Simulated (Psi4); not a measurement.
# HF/3-21G run of C2H6AlN (SMILES CC#[N+][AlH3-])

Aim: the energy change on altering one bond length of C2H6AlN at HF/3-21G, from 2 runs. 

Program for the calculation: Psi4 1.11.

5 further runs of the same task are left out: 4 that didn't finish, 1 set aside as unsound or not needed.

**1. Starting point**

The species is C2H6AlN (10 atoms), meant as a singlet with charge 0. As SMILES, `CC#[N+][AlH3-]`. Geometry: relaxed at PBE0-D4/def2-TZVP.

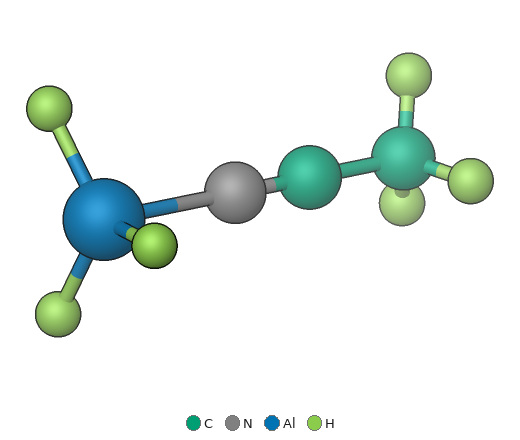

Viewed from a chosen angle; carbon teal, nitrogen grey, aluminium blue, hydrogen green.

**2. Energy and forces at HF/3-21G**

input.json reads:

```json
{
  "schema_name": "qcschema_input",
  "schema_version": 1,
  "molecule": {
    "schema_name": "qcschema_molecule",
    "schema_version": 2,
    "symbols": ["C", "C", "N", "Al", "H", "H", "H", "H", "H", "H"],
    "geometry": [-1.88878126, 2.91830405, -2.2990408, -0.65101065, 1.00816889, -0.80199977, 0.33126899, -0.50587968, 0.38550413, 2.07794285, -3.17908626, 2.49047006, -2.83251049, 4.26794645, -1.05824663, -3.2850999, 2.03542401, -3.53322094, -0.49340749, 3.90984335, -3.44875018, 1.01686163, -5.65235981, 1.1122928, 0.92785553, -2.48895828, 5.20052629, 4.95353909, -2.40996773, 1.95813421],
    "molecular_charge": 0,
    "molecular_multiplicity": 1,
    "fix_symmetry": "c1",
    "fix_com": true,
    "fix_orientation": true
  },
  "driver": "gradient",
  "model": {
    "method": "scf",
    "basis": "3-21G"
  },
  "keywords": {
    "puream": true,
    "e_convergence": 1e-09,
    "d_convergence": 1e-08,
    "scf_type": "pk"
  }
}
```

Launch:

```
$ psi4 --qcschema input.json -n 1 --memory 2200MB
```

stdout:

```text
[...]
  Running in c1 symmetry.
[...]
  Nuclear repulsion =  131.584283595478723
[...]
  Multiplicity = 1
[...]
  Nalpha       = 19
  Nbeta        = 19
[...]
    Number of basis functions: 52
[...]
   @RHF iter   1:  -373.43177765192934   -1.21100e+00   7.10599e-03 DIIS/ADIIS
[...]
   @RHF iter  10:  -373.51990350312389   -5.45697e-12   9.33925e-09 DIIS
[...]
    Orbital Energies [Eh]
    ---------------------
    Doubly Occupied:
       1A    -58.003221     2A    -15.588386     3A    -11.319621
       4A    -11.270063     5A     -4.809569     6A     -3.113710
       7A     -3.113249     8A     -3.113248     9A     -1.330483
      10A     -1.098917    11A     -0.767433    12A     -0.704109
      13A     -0.680329    14A     -0.680303    15A     -0.546037
      16A     -0.546031    17A     -0.485343    18A     -0.369492
      19A     -0.369469
[...]
  @RHF Final Energy:  -373.51990350312389
   => Energetics <=
    Nuclear Repulsion Energy =            131.5842835954787233
    One-Electron Energy =                -774.3903454269327540
    Two-Electron Energy =                 269.2861583283301457
    Total Energy =                       -373.5199035031238850
[...]
 Multipole Moments:
 ------------------------------------------------------------------------------------
     Multipole            Electronic (a.u.)      Nuclear  (a.u.)        Total (a.u.)
 ------------------------------------------------------------------------------------
 L = 1.  Multiply by 2.5417464519 to convert [e a0] to [Debye]
 Dipole X            :        -15.9640781           14.3806269           -1.5834512
 Dipole Y            :         24.0813444          -21.6485135            2.4328309
 Dipole Z            :        -18.6105797           16.6991318           -1.9114479
 Magnitude           :                                                    3.4755744
[...]
  -Total Gradient:
     Atom            X                  Y                   Z
    ------   -----------------  -----------------  -----------------
       1        0.006114059613    -0.009360825497     0.007425239770
       2       -0.016400852486     0.025277533648    -0.019838145411
       3        0.014457513193    -0.022321864900     0.017493746402
       4        0.000041030330    -0.000060327501     0.000050919917
       5       -0.002390792360     0.003373119540     0.004274770590
       6       -0.003793214365    -0.003364123853    -0.003212149838
       7        0.004664261208     0.002296653926    -0.002935219229
       8        0.000808528857     0.004224618919     0.001098842420
       9        0.000917610041     0.000018467407    -0.004328706436
      10       -0.004418144028    -0.000083251688    -0.000029298188
[...]
```

Run time: 1.6 s. Hardware: 1 thread of Intel Xeon 6975P-C (Granite Rapids), shared host; peak memory 0.2 GiB.

**3. The distorted shape at the same level**

calc.dat reads:

```
memory 2200 mb

molecule mol {
  0 1
  C     -1.110281     1.465580    -1.125322
  C     -0.455281     0.454780    -0.333122
  N      0.064519    -0.346420     0.295278
  Al     0.988819    -1.761020     1.409178
  H     -1.609681     2.179780    -0.468722
  H     -1.849181     0.998380    -1.778422
  H     -0.261100     2.069000    -1.825000
  H      0.427319    -3.069820     0.679878
  H      0.380219    -1.395820     2.843278
  H      2.510519    -1.354020     1.127478
  units angstrom
  symmetry c1
}

set basis 3-21G
set puream true
set e_convergence 1e-09
set d_convergence 1e-08
set scf_type pk

result, w = gradient("hf", return_wfn=True)
oeprop(w, "QUADRUPOLE", "LOWDIN_CHARGES", "MULLIKEN_CHARGES")
print_variables()
```

Launch:

```
$ psi4 -n 1 calc.dat calc.out
```

calc.out, shortened:

```text
[...]
  Running in c1 symmetry.
[...]
  Nuclear repulsion =  131.009592753373170
[...]
  Multiplicity = 1
[...]
  Nalpha       = 19
  Nbeta        = 19
[...]
    Number of basis functions: 52
[...]
   @RHF iter   1:  -373.41665167208180   -1.29324e+00   7.05667e-03 DIIS/ADIIS
[...]
   @RHF iter  12:  -373.50531347634399   -2.33058e-12   1.97076e-09 DIIS
[...]
  @RHF Final Energy:  -373.50531347634399
   => Energetics <=
    Nuclear Repulsion Energy =            131.0095927533731697
    One-Electron Energy =                -773.2907143322032653
    Two-Electron Energy =                 268.7758081024861667
    Total Energy =                       -373.5053134763439857
[...]
  -Total Gradient:
     Atom            X                  Y                   Z
    ------   -----------------  -----------------  -----------------
       1       -0.035322682329    -0.038080106950     0.040913273950
       2       -0.017449699699     0.021869029401    -0.016571072308
       3        0.014139773982    -0.021748497570     0.017034172035
       4        0.000107007888    -0.000098114367     0.000080353336
       5       -0.004656476209     0.001815658161     0.005941514598
       6       -0.006029401636    -0.004772886845    -0.001380771770
       7        0.051917343268     0.036848278862    -0.042747545707
       8        0.000805294866     0.004231135808     0.001094980890
       9        0.000913075889     0.000023831160    -0.004338202920
      10       -0.004424236022    -0.000088327661    -0.000026702106
[...]
 Multipole Moments:
[...]
  Mulliken Charges: (a.u.)
   Center  Symbol    Alpha    Beta     Spin     Total
       1     C     3.29181  3.29181  0.00000 -0.58362
       2     C     2.71433  2.71433  0.00000  0.57134
       3     N     3.85638  3.85638  0.00000 -0.71277
       4    AL     6.10525  6.10525  0.00000  0.78950
       5     H     0.34845  0.34845  0.00000  0.30309
       6     H     0.34848  0.34848  0.00000  0.30304
       7     H     0.36812  0.36812  0.00000  0.26377
       8     H     0.65573  0.65573  0.00000 -0.31146
       9     H     0.65575  0.65575  0.00000 -0.31150
      10     H     0.65570  0.65570  0.00000 -0.31140
[...]
```

Run time: 1.6 s. Hardware: 1 thread of Intel Xeon 6975P-C (Granite Rapids), shared host; peak memory 0.19 GiB.

**4. Summary of results**

Level: HF/3-21G.

```
                                                         quantity          value
                                        first shape: total energy  -373.51990 Eh
                                       first shape: dipole moment         8.83 D
                                         first shape: HOMO energy      -10.05 eV
                                         first shape: LUMO energy        3.66 eV
                                       first shape: HOMO–LUMO gap       13.71 eV
                            first shape: largest force on an atom     1.855 eV/Å
                                    distorted shape: total energy  -373.50531 Eh
                                   distorted shape: dipole moment         8.84 D
                                     distorted shape: HOMO energy      -10.05 eV
                                     distorted shape: LUMO energy        3.27 eV
                                   distorted shape: HOMO–LUMO gap       13.32 eV
                        distorted shape: largest force on an atom     3.943 eV/Å
energy change with the C1–H7 bond stretched from 1.091 to 1.255 Å       0.397 eV
```

**Reading.** With the C1–H7 bond stretched from 1.091 to 1.255 Å the energy rises by 0.40 eV (9.2 kcal/mol). The first shape isn't relaxed at this level, so the change isn't measured from a minimum. The largest force (first shape) is 1.86 eV/Å: the shape isn't a stationary point for this species at this level.
